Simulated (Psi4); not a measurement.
# Run report: CHClFGeN, saddle-point search (part 1 of 3)

- system: CHClFGeN, SMILES N#[C][GeH]([F])[Cl]
- method: B3LYP/STO-3G, RKS (Psi4 1.11)

The run did not end well.

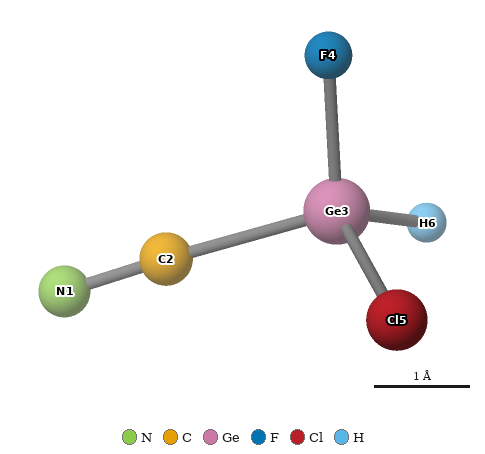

Fig. 1: The starting structure (ball-and-stick view, seen at a tilt; atoms are numbered from 1 in the order of the input). Sticks mark near contacts. Bond lengths as drawn: Cl–Ge 2.11 Å, C–Ge 1.91 Å, C–N 1.15 Å, F–Ge 1.72 Å and Ge–H 1.52 Å.

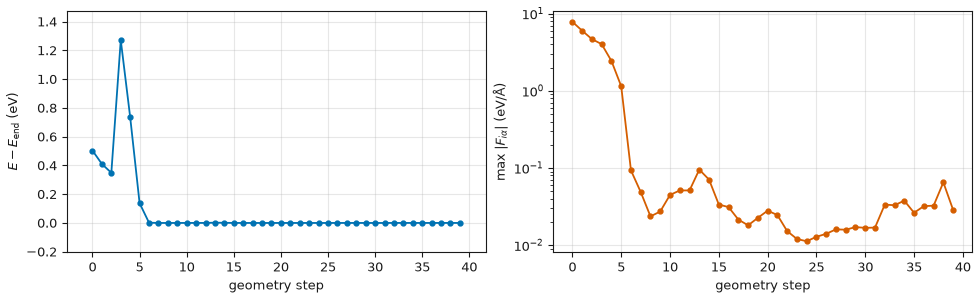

Fig. 2: Progress of the saddle-point search, step by step (steps are counted from 0).

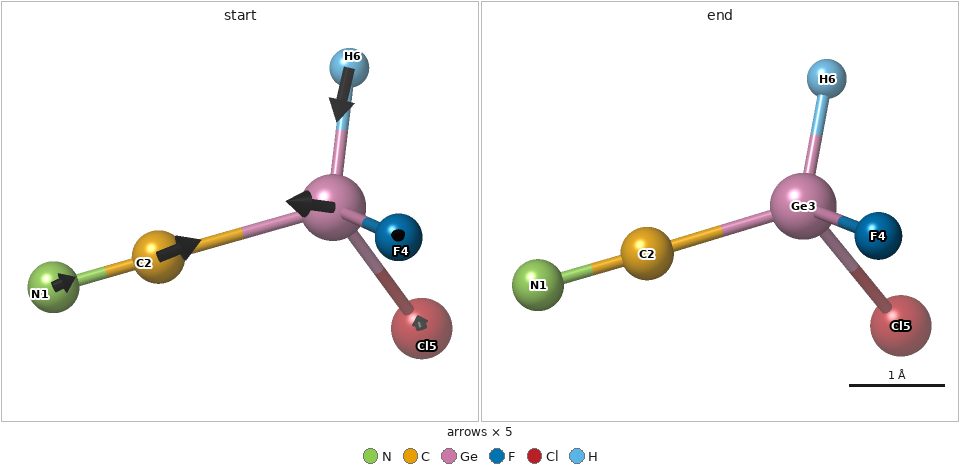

Fig. 3: Before (left) and after (right) the saddle-point search, at one scale (ball-and-stick view, seen at a tilt). The black arrows give the displacements, magnified 5 times. The relaxation stopped without meeting its thresholds, so the last structure isn't shown to be converged. After 39 geometry steps the energy has fallen by 0.503 eV. The largest force component goes from 7.8 to 0.029 eV/Å. The largest moves after the best rigid fit, 0.12 Å, are those of Ge3 and H6. By element the largest moves are H 0.12 Å, Ge 0.12 Å, C 0.10 Å, N 0.05 Å, Cl 0.03 Å, F 0.02 Å. Among the contacts that change: C2–Ge3 1.913 → 1.719 Å, Ge3–H6 1.520 → 1.422 Å, Ge3–Cl5 2.113 → 2.188 Å, N1–C2 1.151 → 1.198 Å. Among the angles that change: Cl5–Ge3–H6 112.5° → 105.8°, C2–Ge3–F4 105.5° → 110.9°, C2–Ge3–H6 113.0° → 116.8°. (Atoms are counted from 1 in the order of the input.)

The input that produced these results follows, with the program's output.

### Input file (job.inp)
```
memory 1600 MB

molecule geom {
  0 1
  N     -1.049582    -2.299876    -0.006688
  C     -0.544000    -1.267300     0.040100
  Ge     0.237100     0.477900     0.107700
  F      1.896000     0.253800    -0.276600
  Cl    -0.627600     1.648100    -1.423900
  H      0.117300     1.130400     1.475800
  symmetry c1
}

set basis STO-3G
set reference rks
set opt_type ts
set full_hess_every 0
set geom_maxiter 40
set df_basis_scf def2-universal-jkfit

optimize("b3lyp")
print_variables()
```

Launched with:
```bash
psi4 -n 1 job.inp job.out
```

### Output
```
Psi4 1.11 release

gradient() will perform analytic gradient computation.

   => Loading Basis Set <=

    Name: STO-3G
    Role: ORBITAL
    Keyword: BASIS

         ---------------------------------------------------------
                                   SCF
                              RKS Reference
                        1 Threads,   1525 MiB Core
         ---------------------------------------------------------

  ==> Geometry <==

    Molecular point group: c1
    Full point group: C1

    Geometry (in Angstrom), charge = 0, multiplicity = 1:

       Center              X                  Y                   Z               Mass
    ------------   -----------------  -----------------  -----------------  -----------------
         N           -1.117329710581    -2.632396498240     0.285184795118    14.003074004430
         C           -0.611747710581    -1.599820498240     0.331972795118    12.000000000000
         GE           0.169352289419     0.145379501760     0.399572795118    73.921177761000
         F            1.828252289419    -0.078720498240     0.015272795118    18.998403162730
         CL          -0.695347710581     1.315579501760    -1.132027204882    34.968852682000
         H            0.049552289419     0.797879501760     1.767672795118     1.007825032230

  Running in c1 symmetry.

  Rotational constants: A =      0.12033  B =      0.06999  C =      0.05052 [cm^-1]
  Rotational constants: A =   3607.30404  B =   2098.14586  C =   1514.54571 [MHz]
  Nuclear repulsion =  430.044640244477478

  Charge       = 0
  Multiplicity = 1
  Electrons    = 72
  Nalpha       = 36
  Nbeta        = 36

  ==> Algorithm <==

  SCF Algorithm Type is DF.
  DIIS enabled.
  MOM disabled.
  Fractional occupation disabled.
  Guess Type is SAD.
  Energy threshold   = 1.00e-08
  Density threshold  = 1.00e-08
  Integral threshold = 1.00e-12

  ==> Primary Basis <==

  Basis Set: STO-3G
    Blend: STO-3G
    Number of shells: 23
    Number of basis functions: 43
    Number of Cartesian functions: 44
    Spherical Harmonics?: true
    Max angular momentum: 2

  ==> DFT Potential <==

   => LibXC <=

    Version 7.1.2

   => Composite Functional: B3LYP <=

    B3LYP Hyb-GGA Exchange-Correlation Functional

    Deriv               =              1
    GGA                 =           TRUE
    Meta                =          FALSE

    Exchange Hybrid     =           TRUE
    MP2 Hybrid          =          FALSE

   => Exchange Functionals <=

    0.0800   Slater exchange
    0.7200         Becke 88

   => Exact (HF) Exchange <=

    0.2000               HF

   => Correlation Functionals <=

    0.1900   Vosko, Wilk & Nusair (VWN5_RPA)
    0.8100   Lee, Yang & Parr

   => LibXC Density Thresholds  <==

    XC_HYB_GGA_XC_B3LYP:  1.00E-15

   => Molecular Quadrature <=

    Radial Scheme          =       TREUTLER
    Pruning Scheme         =           NONE
    Nuclear Scheme         =       TREUTLER

    Blocking Scheme        =         OCTREE
    BS radius alpha        =              1
    Pruning alpha          =              1
    Radial Points          =             75
    Spherical Points       =            302
    Total Points           =         125366
    Total Blocks           =           1025
    Max Points             =            255
    Max Functions          =             39
    Weights Tolerance      =       1.00E-15

   => Loading Basis Set <=

    Name: DEF2-UNIVERSAL-JKFIT
    Role: JKFIT
    Keyword: DF_BASIS_SCF

  ==> Integral Setup <==

  DFHelper Memory: AOs need 0.012 GiB; user supplied 1.012 GiB.
  SCF_SUBTYPE=INCORE selected. In-core MEM_DF algorithm will be used.
  Using in-core AOs.

  ==> MemDFJK: Density-Fitted J/K Matrices <==

    J tasked:                   Yes
    K tasked:                   Yes
    wK tasked:                   No
    Memory [MiB]:              1036
    Algorithm:                 Core
    Schwarz Cutoff:           1E-12
    Mask sparsity (%):       7.1390
    Fitting Condition:        1E-10

   => Auxiliary Basis Set <=

  Basis Set: DEF2-UNIVERSAL-JKFIT
    Blend: DEF2-UNIVERSAL-JKFIT
    Number of shells: 179
    Number of basis functions: 641
    Number of Cartesian functions: 821
    Spherical Harmonics?: true
    Max angular momentum: 5

  Cached 100.0% of DFT collocation blocks in 0.105 [GiB].

  Minimum eigenvalue in the overlap matrix is 1.5481869507E-01.
  Reciprocal condition number of the overlap matrix is 7.9010753596E-02.
    Using symmetric orthogonalization.

  ==> Pre-Iterations <==

  SCF Guess: Superposition of Atomic Densities via on-the-fly atomic UHF (no occupation information).

   -------------------------
    Irrep   Nso     Nmo
   -------------------------
     A         43      43
   -------------------------
    Total      43      43
   -------------------------

  ==> Iterations <==

                           Total Energy        Delta E     RMS |[F,P]|

   @DF-RKS iter SAD: -2696.24593078513453   -2.69625e+03   0.00000e+00
   @DF-RKS iter   1: -2698.58936847555060   -2.34344e+00   1.64776e-02 DIIS/ADIIS
   @DF-RKS iter   2: -2698.25289911472419    3.36469e-01   2.51925e-02 DIIS/ADIIS
   @DF-RKS iter   3: -2698.90883607577553   -6.55937e-01   2.26307e-03 DIIS/ADIIS
   @DF-RKS iter   4: -2698.90516857028615    3.66751e-03   2.99712e-03 DIIS/ADIIS
   @DF-RKS iter   5: -2698.91483476955136   -9.66620e-03   5.41610e-04 DIIS/ADIIS
   @DF-RKS iter   6: -2698.91511759403329   -2.82824e-04   1.60025e-04 DIIS/ADIIS
   @DF-RKS iter   7: -2698.91515322130635   -3.56273e-05   1.17888e-05 DIIS
   @DF-RKS iter   8: -2698.91515348489793   -2.63592e-07   2.19034e-06 DIIS
   @DF-RKS iter   9: -2698.91515349605061   -1.11527e-08   3.62424e-07 DIIS
   @DF-RKS iter  10: -2698.91515349621386   -1.63254e-10   6.80315e-08 DIIS
   @DF-RKS iter  11: -2698.91515349622159   -7.73070e-12   6.55629e-09 DIIS
  Energy and wave function converged.

  ==> Post-Iterations <==

   Electrons on quadrature grid:
      Ntotal   =   71.9999712253 ; deviation = -2.877e-05

    Orbital Energies [Eh]
    ---------------------

    Doubly Occupied:

       1A   -394.267907     2A   -100.437038     3A    -48.107392
       4A    -43.757029     5A    -43.756826     6A    -43.756196
       7A    -24.378654     8A    -14.157271     9A    -10.006135
      10A     -9.241690    11A     -7.019714    12A     -7.006141
      13A     -7.005881    14A     -5.650413    15A     -3.877832
      16A     -3.875942    17A     -3.873985    18A     -1.104800
      19A     -0.883889    20A     -0.782947    21A     -0.560436
      22A     -0.448503    23A     -0.388688    24A     -0.371273
      25A     -0.342143    26A     -0.339782    27A     -0.336837
      28A     -0.328277    29A     -0.322515    30A     -0.295013
      31A     -0.291159    32A     -0.288689    33A     -0.259540
      34A     -0.254016    35A     -0.240538    36A     -0.233348

    Virtual:

      37A      0.074788    38A      0.100398    39A      0.136186
      40A      0.208321    41A      0.233836    42A      0.306550
      43A      0.896236

    Final Occupation by Irrep:
              A
    DOCC [    36 ]
    NA   [    36 ]
    NB   [    36 ]

  @DF-RKS Final Energy: -2698.91515349622159

   => Energetics <=

    Nuclear Repulsion Energy =            430.0446402444774776
    One-Electron Energy =               -4626.8282939849887043
    Two-Electron Energy =                1603.4406276039217119
    DFT Exchange-Correlation Energy =    -105.5721273596322902
    Empirical Dispersion Energy =           0.0000000000000000
    VV10 Nonlocal Energy =                  0.0000000000000000
    Total Energy =                      -2698.9151534962215919

Computation Completed

Properties will be evaluated at   0.000000,   0.000000,   0.000000 [a0]

Properties computed using the SCF density matrix

 Multipole Moments:

 ------------------------------------------------------------------------------------
     Multipole            Electronic (a.u.)      Nuclear  (a.u.)        Total (a.u.)
 ------------------------------------------------------------------------------------

 L = 1.  Multiply by 2.5417464519 to convert [e a0] to [Debye]
 Dipole X            :          3.2541714           -2.6259807            0.6281907
 Dipole Y            :          2.3801179           -1.7372401            0.6428778
 Dipole Z            :          1.8504336           -1.0674586            0.7829750
 Magnitude           :                                                    1.1920424

 ------------------------------------------------------------------------------------

	total time  =          2 seconds =       0.03 minutes

         ------------------------------------------------------------
                                   SCF GRAD
         ------------------------------------------------------------

  ==> Geometry <==

    Molecular point group: c1
    Full point group: C1

    Geometry (in Angstrom), charge = 0, multiplicity = 1:

       Center              X                  Y                   Z               Mass
    ------------   -----------------  -----------------  -----------------  -----------------
         N           -1.117329710581    -2.632396498240     0.285184795118    14.003074004430
         C           -0.611747710581    -1.599820498240     0.331972795118    12.000000000000
         GE           0.169352289419     0.145379501760     0.399572795118    73.921177761000
         F            1.828252289419    -0.078720498240     0.015272795118    18.998403162730
         CL          -0.695347710581     1.315579501760    -1.132027204882    34.968852682000
         H            0.049552289419     0.797879501760     1.767672795118     1.007825032230

  Nuclear repulsion =  430.044640244477478

  ==> Basis Set <==

  Basis Set: STO-3G
    Blend: STO-3G
    Number of shells: 23
    Number of basis functions: 43
    Number of Cartesian functions: 44
    Spherical Harmonics?: true
    Max angular momentum: 2

  ==> DFJKGrad: Density-Fitted SCF Gradients <==

    Gradient:                    1
    J tasked:                  Yes
    K tasked:                  Yes
    wK tasked:                  No
    Integrals threads:           1
    Memory [MiB]:             1144
    Schwarz Cutoff:          1E-12
    Fitting Condition:       1E-10

   => Auxiliary Basis Set <=

  Basis Set: DEF2-UNIVERSAL-JKFIT
    Blend: DEF2-UNIVERSAL-JKFIT
    Number of shells: 179
    Number of basis functions: 641
    Number of Cartesian functions: 821
    Spherical Harmonics?: true
    Max angular momentum: 5

   => Molecular Quadrature <=

    Radial Scheme          =       TREUTLER
    Pruning Scheme         =           NONE
    Nuclear Scheme         =       TREUTLER

    Blocking Scheme        =         OCTREE
    BS radius alpha        =              1
    Pruning alpha          =              1
    Radial Points          =             75
    Spherical Points       =            302
    Total Points           =         125366
    Total Blocks           =           1025
    Max Points             =            255
    Max Functions          =             39
    Weights Tolerance      =       1.00E-15

  -Total Gradient:
     Atom            X                  Y                   Z
    ------   -----------------  -----------------  -----------------
       1        0.055037422785     0.115979628755     0.004853934272
       2       -0.067259082631    -0.152353898381    -0.006932850356
       3       -0.011314454879     0.035401073892    -0.034894946651
       4        0.016702433017    -0.004296813352    -0.002722250336
       5        0.006268085491    -0.008612004430     0.009298059969
       6        0.000567725827     0.013417666635     0.030571373282

	total time  =          0 seconds =       0.00 minutes

         ----------------------------------------------------------
                                   FINDIF
         ----------------------------------------------------------

  Using finite-differences of gradients to determine vibrational frequencies and
  normal modes. Resulting frequencies are only valid at stationary points.
    Generating geometries for use with 3-point formula.
    Displacement size will be 5.00e-03.
    Number of atoms is 6.
    Number of irreps is 1.
    Number of SALCs is 15.
    Translations projected? 1. Rotations projected? 0.
    Index of SALCs per irrep:
      1 :  0  1  2  3  4  5  6  7  8  9  10  11  12  13  14
    Number of SALCs per irrep:
      Irrep 1: 15
    Number of geometries (including reference) is 31.
    Number of displacements per irrep:
      Irrep 1: 30
 31 displacements needed ...

  //>>>>>>>>>>>>>>>>>>>>>>>>>>>>>>>>>>>//
  //    FiniteDifference Computations  //
  //<<<<<<<<<<<<<<<<<<<<<<<<<<<<<<<<<<<//

    -----------------------------------------------------------------------
                               Psi4 1.11 release

    h
    h
    h

    -----------------------------------------------------------------------

    Memory:     1.5 GiB
    Threads:    1
                ecpint, einsums, f̶o̶r̶t̶e̶, gauxc, gcp, g̶d̶m̶a̶, geometric, g̶p̶u̶_̶d̶f̶c̶c̶,
                i̶n̶t̶e̶g̶r̶a̶t̶o̶r̶x̶x̶, i̶p̶i̶, libefp, m̶d̶i̶, m̶p̶2̶d̶, m̶r̶c̶c̶, ooo,
                o̶p̶e̶n̶f̶e̶r̶m̶i̶o̶n̶p̶s̶i̶4̶, pcmsolver, p̶s̶i̶4̶f̶o̶c̶k̶c̶i̶, p̶s̶i̶x̶a̶s̶,
                p̶y̶e̶i̶n̶s̶u̶m̶s̶, r̶e̶s̶p̶, s̶i̶m̶i̶n̶t̶, s̶n̶s̶m̶p̶2̶,
                v̶2̶r̶d̶m̶_̶c̶a̶s̶s̶c̶f̶

gradient() will perform analytic gradient computation.

  ==> Geometry <==

    Molecular point group: c1
    Full point group: C1

    Geometry (in Bohr), charge = 0, multiplicity = 1:
```

The Psi4 run behind this (6 atoms in its input) lasted 2.4 min of wall time on one thread of Intel Xeon 6975P-C (Granite Rapids). The host was shared with other jobs.
